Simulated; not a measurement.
## Electronic structure of C2H6O (SMILES COC) in real space

Input file:

```
crystal:
  periodic: [false, false, false]
  atoms:
    - { symbol: C, position_ang: [1.10643, -0.14922, -0.13043] }
    - { symbol: O, position_ang: [-0.14737, 0.17432, -0.68754] }
    - { symbol: C, position_ang: [-1.12205, 0.1677, 0.33079] }
    - { symbol: H, position_ang: [1.41682, 0.60305, 0.62879] }
    - { symbol: H, position_ang: [1.09945, -1.1698, 0.31345] }
    - { symbol: H, position_ang: [1.8654, -0.14118, -0.93949] }
    - { symbol: H, position_ang: [-0.89875, 0.9324, 1.10798] }
    - { symbol: H, position_ang: [-1.21606, -0.84048, 0.79276] }
    - { symbol: H, position_ang: [-2.10387, 0.42321, -0.11799] }
basis:
  gaussian:
    orbitals: def2-SVP
hamiltonian:
  xc: hf
output:
  orbitals: {}
  forces: true
```

Run with:

```sh
python c2h6o_methods.py
```

Not at a stationary point (largest force 1.8 eV/Å).

Level of theory: SCF hf, Gaussian basis.

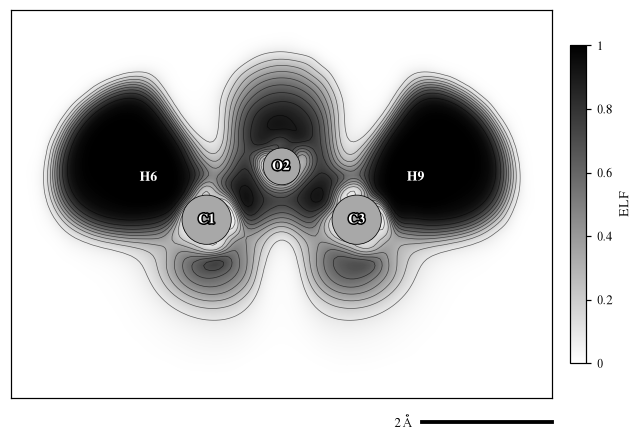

Figure 1. ELF on the plane of atoms C1, O2 and C3. Grey discs cover the atomic cores.

**Describe what can be read from this map.**

- The section cuts through C, O and H sites.
- C–O (1.41 Å): the ELF peaks at about 0.90 between the atoms, as expected for a polar covalent bond.
- C–H (1.11 Å): the ELF climbs to about 1 towards the hydrogen, as it does in any bond to H; an ordinary covalent bond to hydrogen.
- The ELF also peaks beside O2, away from the bonds: lone-pair regions.

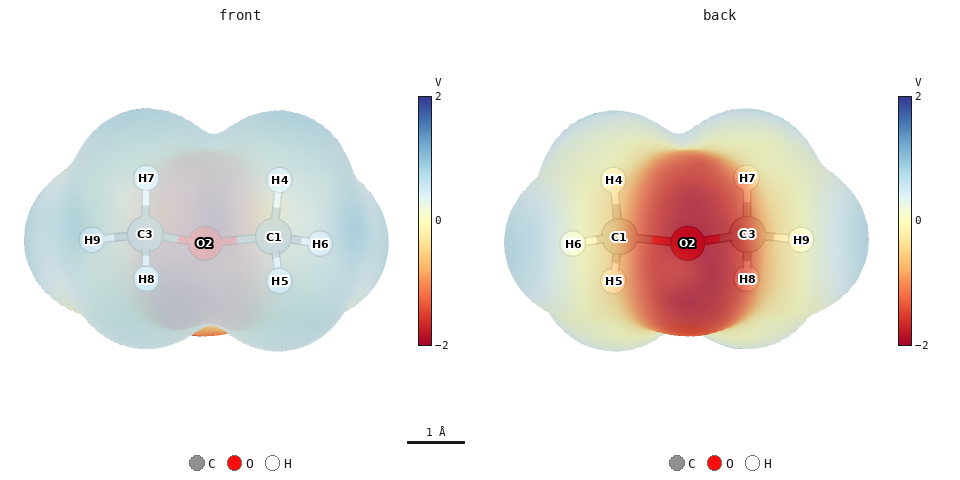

Figure 2. The molecular electrostatic potential painted on the density surface at 0.002 e/bohr³, seen from the front and from behind; red is negative and blue positive.

**Where is the surface potential most negative and most positive?**

The most negative region (about −1.9 V, or −44 kcal/mol for a unit charge) lies over O2, the most positive (about +0.7 V, or +16 kcal/mol for a unit charge) over the C and H atoms. O2 is a likely acceptor of a hydrogen bond.

The run behind this (9 atoms in its input) took 0.77 s of wall time on one thread of AMD EPYC 7R43 (Zen 3). The host was shared, and the program was a development build.
